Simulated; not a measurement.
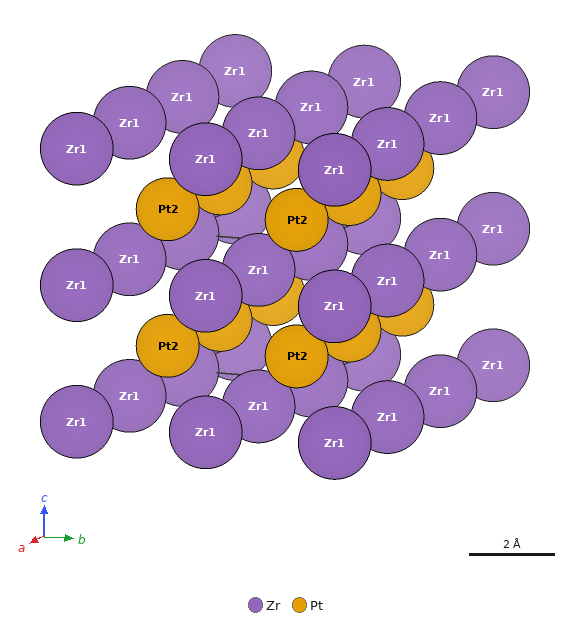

*The structure as given in the input (spheres-only view of the cell of the calculation, repeated 3 × 2 × 2, seen slightly off an axis; atoms are numbered from 1 in the order of the input).*

Density-of-states calculation, with input and output: ZrPt

ZrPt (Pm-3m, 2 atoms in the cell), computed with DFT PBE+U by linear response, scalar-relativistic, plane waves, PAW, no spin polarisation.

It belongs to a series of runs on one base structure; here: U by linear-response. Figures and captions count atoms from 1; the log counts them from 0 in places.

## The input
```yaml
crystal:
  lattice:
    - [3.3099972314, 0.0, 0.0]
    - [0.0, 3.3099972314, 0.0]
    - [0.0, 0.0, 3.3099972314]
  atoms:
    - { symbol: Zr, position: [0.0, 0.0, 0.0] }
    - { symbol: Pt, position: [0.5, 0.5, 0.5] }
basis:
  ecutwfc: 420
  ecutrho_ratio: 4
kpoints:
  mp_grid: { grid: [9, 9, 9] }
hamiltonian:
  xc: pbe
  hubbard:
    sites:
      - { species: Pt, l: d, u_eff: linear-response }
      - { species: Zr, l: d, u_eff: linear-response }
    lr: { qmesh: [3, 3, 3] }
scf:
  occupations: { method: gaussian, width: 0.05 }
output:
  forces: true
  stress: true
  eigenvalues: true
  populations: true
  hubbard: { sites: [{ species: Pt, l: d }, { species: Zr, l: d }] }
  dos: { projected: true, de: 0.02 }
  write_density: true
  write_potential: true
  elf: true
  volumetric_format: npy
```

Run on 4 threads of Arm Neoverse N1, 98 GiB of memory available, shared host.

Command:
```bash
dft run input.yaml --threads 4 --pin off --max-ram 6144MiB --backend cpu --events-out ev --progress --plain --runs-dir out
```

## Output
```
Warning: output.stress: scf.convergence.dr2_threshold = 1e-7 eV (the SCF's general default) is looser than the 2e-10 eV advised for a printed stress (1e-10 eV for each atom of the cell: 2). What an SCF threshold leaves in a stress goes as its square root, and in the free energy as the threshold itself, and one threshold admits the most on a small cell: of the crystals measured, under no hybrid functional and no lock of the moments, on runs that ended without the residual-converged pass, on stresses that held no estimate of that error, the worst erred by over 100 MPa in a component at 1e-7 eV an atom and by under 5 at 1e-10. Set scf.convergence.dr2_threshold to 2e-10 eV or tighter. The threshold is an SCF's pass mark: one that does not reach it within its budget of iterations ends unconverged, or closes short of it on a stop that the run arms, and scf.convergence.dr2_threshold's page says what that costs each kind of run
Zr: projections on atomic orbitals take those of the free atom [Ar 3d10] 4s2 4p6 4d2 5s2, of charge +0.00 (hamiltonian.pseudopotentials.projection_atoms); the dataset's partial waves leave at most 4.4e-6 of an orbital's norm unspanned inside its sphere
Pt: projections on atomic orbitals take those of the free atom [Kr 4d10 4f14] 5s2 5p6 5d9 6s1, of charge +0.00 (hamiltonian.pseudopotentials.projection_atoms); the dataset's partial waves leave at most 9.1e-5 of an orbital's norm unspanned inside its sphere
Engine: dft, aarch64-unknown-linux-gnu
Pseudopotentials: kind: paw
Pseudopotential: Zr, paw, valence charge 12, recommended cutoff 420 eV (normal), Zr.paw
Pseudopotential: Pt, paw, valence charge 18, recommended cutoff 420 eV (normal), Pt.paw
Functional definition: PBE
  parameter kappa = 0.804
  parameter beta = 0.06672455060314922
  exchange = pbe_x(kappa = kappa, mu = beta*pi^2/3)
  correlation = pbe_c(beta = beta)
davidson cushion auto → on  (block headroom 4 < Hubbard manifold empty extent 5; pin scf.eigensolver.cushion to override)
LR-U cycle 1: input U_eff = [0.000, 0.000] eV
Crystal: 2 atoms, lattice volume = 36.265 Å³
Basis set: ecut = 420 eV, 739 PW (Γ), exchange–correlation on 48×48×48 points (8 copies of the dense FFT grid, shifted against one another)
Bands: 19, of which v1, the nominal top of the filled ones, is band 15 counted from 1 (14 counted from 0)
Symmetry: 48 space group operations
Space group: Pm-3m (ITA 221), of the structure as read, at distance tolerance 3.3e-5 Å
k-points: 35 of 729
Non-local potential: Zr, projectors of the file, l = 0: 3, l = 1: 2, l = 2: 2, l = 3: 2
Non-local potential: Pt, projectors of the file, l = 0: 3, l = 1: 2, l = 2: 2, l = 3: 1
PAW form: soft (Blöchl's): semilocal exchange-correlation on the pseudo side does not see the compensation charge
PAW one-centre angular grid: Zr, 590 points (default); XC on 64 Gauss nodes
PAW one-centre angular grid: Pt, 590 points (default); XC on 64 Gauss nodes
Initial density: superposition of atomic densities (chi_scale 0.1, normalization cell, long waves kept (reshape's long-wave potential 0.00 eV rms))
Initial wavefunctions: pseudopotential atomic-orbital guess
Functional: x = pbe(κ = 0.804, μ = 0.2195149727645171), c = pbe(β = 0.06672455060314922)
SCF iter   1: F=—  HF=-16714.227041 eV  |F-HF|=—  |Δ(HF+E_count)|=         —  Δρ=2.80e-1  dr2=5.39e1  ethr=1.00e-1  ⟨swp⟩=3.5  Hψ=1845  notcnv=0
preconditioner: auto → none  [metal: Δε(μ)=0.039 eV  Ē_g=4.757 eV  σ=0.050 eV  W_gap=0.38  n_scr=6 (ndim 8)  ℏωp=23.1 eV  f_vac=0.000  D(μ)=2.87/eV (n_scr^D=26)  sad-step TF]
SCF iter   2: F=—  HF=-16709.165414 eV  |F-HF|=—  |Δ(HF+E_count)|=    5.06e0  Δρ=8.42e-2  dr2=4.18e0  ethr=1.00e-1  ⟨swp⟩=3.0  Hψ=1592  notcnv=0
SCF iter   3: F=—  HF=-16708.747033 eV  |F-HF|=—  |Δ(HF+E_count)|=   4.18e-1  Δρ=3.84e-2  dr2=9.43e-1  ethr=1.39e-2  ⟨swp⟩=2.0  Hψ=1470  notcnv=0
iter 4 solved again at ethr=8.23e-5 eV; its pass at ethr=3.14e-3 eV (dr2=2.47e-2 eV) is discarded
SCF iter   4: F=—  HF=-16708.650030 eV  |F-HF|=—  |Δ(HF+E_count)|=   9.70e-2  Δρ=7.13e-3  dr2=2.43e-2  ethr=8.23e-5  ⟨swp⟩=2.6  Hψ=3030  notcnv=0
SCF iter   5: F=—  HF=-16708.646510 eV  |F-HF|=—  |Δ(HF+E_count)|=   3.52e-3  Δρ=2.92e-3  dr2=4.64e-3  ethr=8.10e-5  ⟨swp⟩=2.0  Hψ=1449  notcnv=0
SCF iter   6: F=—  HF=-16708.645756 eV  |F-HF|=—  |Δ(HF+E_count)|=   7.54e-4  Δρ=3.11e-4  dr2=4.67e-5  ethr=1.55e-5  ⟨swp⟩=2.4  Hψ=1368  notcnv=0
SCF iter   7: F=—  HF=-16708.645757 eV  |F-HF|=—  |Δ(HF+E_count)|=   8.99e-7  Δρ=1.47e-4  dr2=1.49e-5  ethr=1.56e-7  ⟨swp⟩=3.0  Hψ=1567  notcnv=0
SCF iter   8: F=—  HF=-16708.645754 eV  |F-HF|=—  |Δ(HF+E_count)|=   2.67e-6  Δρ=1.11e-5  dr2=6.07e-8  ethr=4.95e-8  ⟨swp⟩=2.4  Hψ=1356  notcnv=0
SCF iter   9: F=—  HF=-16708.645754 eV  |F-HF|=—  |Δ(HF+E_count)|=   3.02e-8  Δρ=3.62e-6  dr2=1.90e-9  ethr=2.02e-10  ⟨swp⟩=4.0  Hψ=1914  notcnv=0
SCF iter  10: F=—  HF=-16708.645754 eV  |F-HF|=—  |Δ(HF+E_count)|=  4.73e-10  Δρ=1.17e-6  dr2=1.67e-10  ethr=6.33e-12  ⟨swp⟩=2.7  Hψ=1373  notcnv=0
SCF iter  11: F=-16708.645754 eV  HF=-16708.645754 eV  |F-HF|=3.64e-12  |Δ(HF+E_count)|=  4.73e-11  Δρ=1.47e-7  dr2=9.11e-12  ethr=1.00e-12  ⟨swp⟩=3.0  Hψ=1471  notcnv=0
SCF 1 converged in 11 iterations: F = -16708.645754 eV  dr2 = 9.11e-12
  greatest PAW one-centre occupation: 1.000 electrons in one spin orbital (limit 2), on the Pt atom at site 1 (counted from 0), in its partial waves of l = 0
LR-U reference ψ shed before the perturbed-orbit SCFs — 0.01 GiB of wavefunction and exchange-operator storage released
NSCF: frozen V_eff on 35 k-points
NSCF: frozen V_eff on 450 k-points
DFPT response loops at q = (0, 0.3333333333333333, 0.3333333333333333) (fractional): preconditioner auto → Kerker (q_TF=auto, 2.643 Å⁻¹) (partly filled bands, converged f_vac=0.000); β = 1.00, the filter's whole step (`scf.mixing.beta` (0.50) is not read by the response loops under this deck's `scf.mixing.preconditioner`; to damp them name `kerker` or `kerker_dos`, under which they read `scf.mixing.beta`, and type it under 1.00, their step now; both keys bind the ground state too); Broyden in place of MSR1
NSCF: frozen V_eff on 330 k-points
DFPT response loops at q = (0.3333333333333333, 0.3333333333333333, 0.3333333333333333) (fractional): mixed as the last ones told, above
NSCF: frozen V_eff on 270 k-points
DFPT response loops at q = (0, 0, 0.3333333333333333) (fractional): mixed as the last ones told, above
NSCF: frozen V_eff on 35 k-points
DFPT response loops at q = (0, 0, 0) (fractional): mixed as the last ones told, above
LR-U cycle 1: largest |computed − input| of the U and V asked for = 4.4832 eV
LR-U result after 1 cycle(s), on the 3×3×3 q mesh at shift [0, 0, 0]:
  orbit [0]: n₀ = 3.0957, χ₀ = -1.3596 eV⁻¹, χ = -0.3463 eV⁻¹, U = 2.245 eV (written back: yes)
  orbit [1]: n₀ = 8.9059, χ₀ = -0.4974 eV⁻¹, χ = -0.1566 eV⁻¹, U = 4.483 eV (written back: yes)
  q = [0.0000, 0.0000, 0.0000], weight 0.0370: sites [0, 1] shifted on 35 pairs of k-points with 19 bands, 11 passes, the loops' stops and last bands leave some 4.9e-5 eV⁻¹ in χ
  q = [0.0000, 0.0000, 0.3333], weight 0.2222: sites [0, 1] shifted on 135 pairs of k-points with 19 bands, 13 passes, the loops' stops and last bands leave some 1.8e-4 eV⁻¹ in χ
  q = [0.0000, 0.3333, 0.3333], weight 0.4444: sites [0, 1] shifted on 225 pairs of k-points with 19 bands, 13 passes, the loops' stops and last bands leave some 2.5e-4 eV⁻¹ in χ
  q = [0.3333, 0.3333, 0.3333], weight 0.2963: sites [0, 1] shifted on 165 pairs of k-points with 19 bands, 13 passes, the loops' stops and last bands leave some 4.1e-4 eV⁻¹ in χ
SCF iter   1: F=—  HF=-16706.175119 eV  |F-HF|=—  |Δ(HF+E_count)|=         —  Δρ=1.38e-1  dr2=1.09e1  ethr=3.10e-3  ⟨swp⟩=4.1  Hψ=2656  notcnv=0
preconditioner: auto → none  [metal: Δε(μ)=0.019 eV  Ē_g=5.432 eV  σ=0.050 eV  W_gap=0.21  n_scr=6 (ndim 8)  ℏωp=23.1 eV  f_vac=0.000  D(μ)=1.76/eV (n_scr^D=18)  sad-step TF]
SCF iter   2: F=—  HF=-16704.231636 eV  |F-HF|=—  |Δ(HF+E_count)|=    1.94e0  Δρ=2.22e-2  dr2=1.14e-1  ethr=3.10e-3  ⟨swp⟩=2.2  Hψ=1574  notcnv=0  defer=7
SCF iter   3: F=—  HF=-16704.327249 eV  |F-HF|=—  |Δ(HF+E_count)|=   9.56e-2  Δρ=1.38e-2  dr2=6.18e-2  ethr=3.79e-4  ⟨swp⟩=2.0  Hψ=1228  notcnv=0  defer=7
SCF iter   4: F=—  HF=-16704.367297 eV  |F-HF|=—  |Δ(HF+E_count)|=   4.00e-2  Δρ=2.56e-3  dr2=3.45e-3  ethr=2.06e-4  ⟨swp⟩=2.3  Hψ=1279  notcnv=0  defer=7
SCF iter   5: F=—  HF=-16704.367501 eV  |F-HF|=—  |Δ(HF+E_count)|=   2.04e-4  Δρ=1.34e-3  dr2=8.72e-4  ethr=1.15e-5  ⟨swp⟩=2.0  Hψ=1150  notcnv=0  defer=7
SCF iter   6: F=—  HF=-16704.367585 eV  |F-HF|=—  |Δ(HF+E_count)|=   8.41e-5  Δρ=4.71e-4  dr2=1.12e-4  ethr=2.91e-6  ⟨swp⟩=1.6  Hψ=700  notcnv=0  defer=7
SCF iter   7: F=—  HF=-16704.367593 eV  |F-HF|=—  |Δ(HF+E_count)|=   7.92e-6  Δρ=1.76e-4  dr2=2.24e-5  ethr=3.73e-7  ⟨swp⟩=1.7  Hψ=715  notcnv=0  defer=7
SCF iter   8: F=—  HF=-16704.367586 eV  |F-HF|=—  |Δ(HF+E_count)|=   7.22e-6  Δρ=8.74e-6  dr2=1.84e-8  ethr=3.33e-10  ⟨swp⟩=8.0  Hψ=4791  notcnv=0
SCF iter   9: F=-16704.367586 eV  HF=-16704.367586 eV  |F-HF|=8.73e-11  |Δ(HF+E_count)|=   1.23e-9  Δρ=1.04e-6  dr2=2.83e-10  ethr=6.13e-11  ⟨swp⟩=4.8  Hψ=3656  notcnv=0
SCF 2 converged in 9 iterations: F = -16704.367586 eV  dr2 = 2.83e-10
SCF converged after 9 iterations
Free energy (F): -16704.367586 eV
Harris-Foulkes:  -16704.367586 eV  (|F-HF|=8.73e-11)
Internal energy: -16704.362478 eV  (E = F + TS)
E sigma→0 (E₀):  -16704.365032 eV
Entropy (-TS):   -0.005107 eV (-2.554 meV/atom)
Fermi energy:    19.267382 eV
--- Per-component energies (eV) ---
  E_band       = -256.758278
  E_kinetic    = 977.809846
  E_local      = -2346.836247  (includes V_loc(G=0)·N_el)
  E_nonlocal   = 279.012537
  E_hartree    = 858.830439
  E_xc         = -426.360436
  E_vxc        = -497.530901  (∫ρ·V_xc dr)
  E_hubbard    = 3.985859  (on-site DFT+U / exact-exchange correction)
  E_vhub       = -15.784541  (the Hubbard potential's part of the band-sum identity)
  E_paw        = -12408.927797  (= ΣΔE_a)
  E_vpaw       = -371.089734  (= ΣTr[D̂ρ^β])
  E_aug_tail   = 0.000217  (compensation charges beyond the density's cutoff)
  E_ewald      = -3641.876896
  E_smearing   = -0.005107  (= −TS)
  E_closure    = -0.000000  (closes the sum)
  Σ components = -16704.367586   (vs F -16704.367586, Δ=0.00e0)
--- Forces (eV/Å), atoms counted from 1 ---
  atom   1  Zr    -0.00000000    -0.00000000    -0.00000000
  atom   2  Pt     0.00000000    -0.00000000     0.00000000
  max |Σ_I F_I| component: 1.37e-28 eV/Å
--- Stress (GPa, compression-positive) ---
       13.333575       0.000000       0.000000
        0.000000      13.333575       0.000000
        0.000000       0.000000      13.333575
  P = ⅓ Tr σ = 13.3336 GPa (133.336 kbar)
--- Band table (eV; the first three rows and the last of 35) ---
  k-point 0: bands = ["-78.3152", "-32.6072", "-32.6072", "-32.6072", "-30.7528", "-8.5667", "-8.5667", "-8.5667", "11.0461", "12.6843", "12.6843", "15.1016", "15.1016", "15.1016", "20.0457", "20.0457", "23.0929", "23.0929", "23.0929"]
  k-point 1: bands = ["-78.3151", "-32.6132", "-32.6067", "-32.6067", "-30.7463", "-8.6167", "-8.5660", "-8.5660", "11.2912", "12.7580", "12.8539", "15.0568", "15.0568", "15.1429", "19.8334", "20.1386", "22.3816", "22.3816", "22.9713"]
  k-point 2: bands = ["-78.3151", "-32.6277", "-32.6052", "-32.6052", "-30.7286", "-8.7424", "-8.5641", "-8.5641", "11.9623", "12.9592", "13.3330", "14.9515", "14.9515", "15.2515", "19.2991", "20.1982", "21.2603", "21.2603", "22.6655"]
  k-point 34: bands = ["-78.3123", "-32.6299", "-32.6293", "-32.6293", "-30.6640", "-8.9085", "-8.9085", "-8.9037", "13.7404", "13.8642", "13.8642", "16.0107", "16.0107", "16.7183", "17.4724", "17.4724", "22.3447", "23.6184", "23.6184"]
Occupation matrices written to [file]
--- Löwdin populations: 2 sites ---
  site symbol       q [e]
     0     Zr     11.6906
     1     Pt     18.0990
  spilling = 0.007013 (of n_electrons = 30.000000)
--- Occupation matrices: 2 shells (run DFT+U table (all-electron-ortho-atomic); ε = 1.43e-3) ---
  Zr0 d_4D: site group Oh (m-3m)
  Zr0 d_4D -      Tr n = 1.4343  λ = 0.223 0.223 0.329 0.329 0.329  [2× z2 0.50 (Eg 1.00) Eg(1.00) | 3× xz 0.33 (T2g 1.00) T2g(1.00)]
  Pt1 d_5D: site group Oh (m-3m)
  Pt1 d_5D -      Tr n = 4.5807  λ = 0.908 0.908 0.908 0.929 0.929  [3× xz 0.33 (T2g 1.00) T2g(1.00) | 2× z2 0.50 (Eg 1.00) Eg(1.00)]
  Tr n, λ and their labels are of the run-group-symmetrised matrices; stabiliser: 96 of 96 elements of G0×{1,Θ} (closed), max defect 3.3e-15 at τ = 3.0e-4
```

## File populations.tsv
```
# site	symbol	l	j	q
# orbitals = lowdin
# n_electrons = 30.000000
# spilling = 0.007013
# projection_atom_Zr: [Ar 3d10] 4s2 4p6 4d2 5s2
# projection_atom_Pt: [Kr 4d10 4f14] 5s2 5p6 5d9 6s1
0	Zr	0_4S	-	1.957126
0	Zr	0_5S	-	0.877797
0	Zr	1_4P	-	5.988136
0	Zr	2_4D	-	2.867523
1	Pt	0_5S	-	1.966328
1	Pt	0_6S	-	0.989380
1	Pt	1_5P	-	5.985669
1	Pt	2_5D	-	9.157652
```

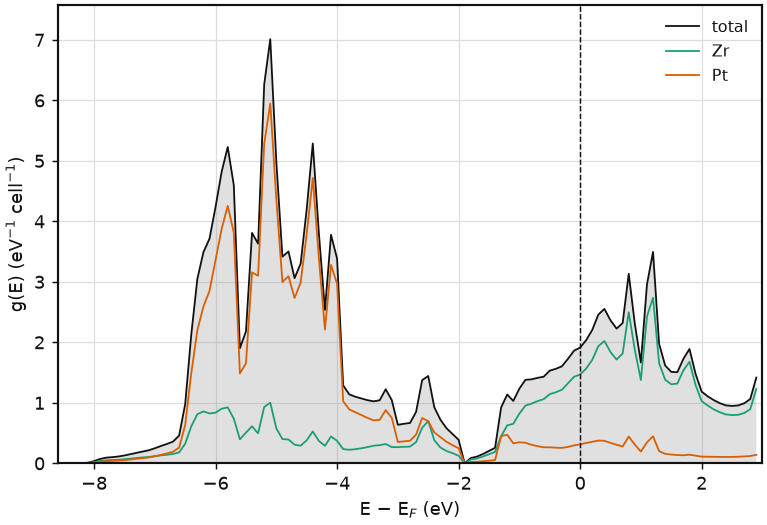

*Density of states (projected on Löwdin-orthogonalised atomic shells), with energies from the Fermi level.*

There are states at the Fermi level: a metal at this level of theory.

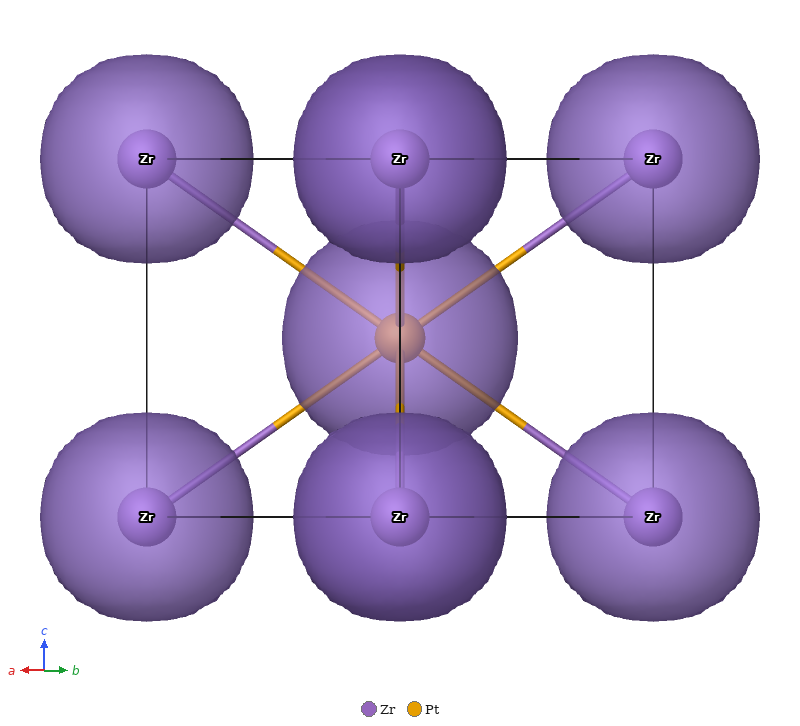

*Isosurface of the valence electron density at 0.6 e/Å³ (purple), seen along [110]. Sticks mark near contacts. The outline is the cell set on symmetry axes.*

At this value the density breaks into separate islands; it holds about 75 % of the electrons treated as valence (semicore included). It is pinched off along the Zr–Pt (2.87 Å) contacts. On the grid the lowest density along these lines, outside the cores, is 0.28 e/Å³ (Zr–Pt, 2.87 Å). The fields are those of the smooth PAW valence density.

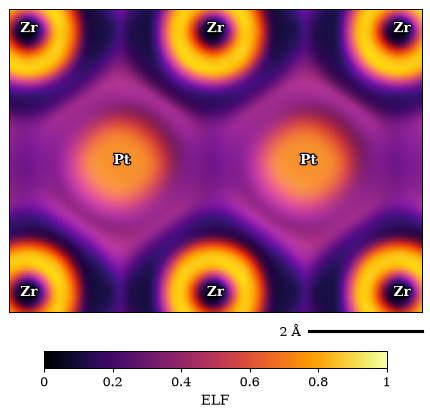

*Electron localisation function on the (011) plane of the conventional cell.*

Atoms in the plane: Zr and Pt. Zr–Pt (2.87 Å): the ELF is about 0.30 at the midpoint; no localised pair between them. The strong features right at Zr and Pt lie inside the PAW spheres (semicore, d or f shells) and say nothing about bonding.

## Results in brief

```csv
quantity,value
outcome,converged
space group (tolerance 0.01 Å),Pm-3m (221)
electrons treated,30
free energy,−16704.3676 eV
Fermi energy,19.267 eV
gap on the k-point mesh,none (metallic)
pressure,13.33 GPa
largest force (length of the vector),under 0.001 eV/Å
wall time,60 s (CPU time 3.9 min)
peak memory,0.61 GiB
```

The program warns: the SCF threshold is looser than advised for the printed stress. Spin–orbit coupling is left out, which matters for Pt. The cell is under a pressure of 13.3 GPa at this level, so it is not at its equilibrium volume.
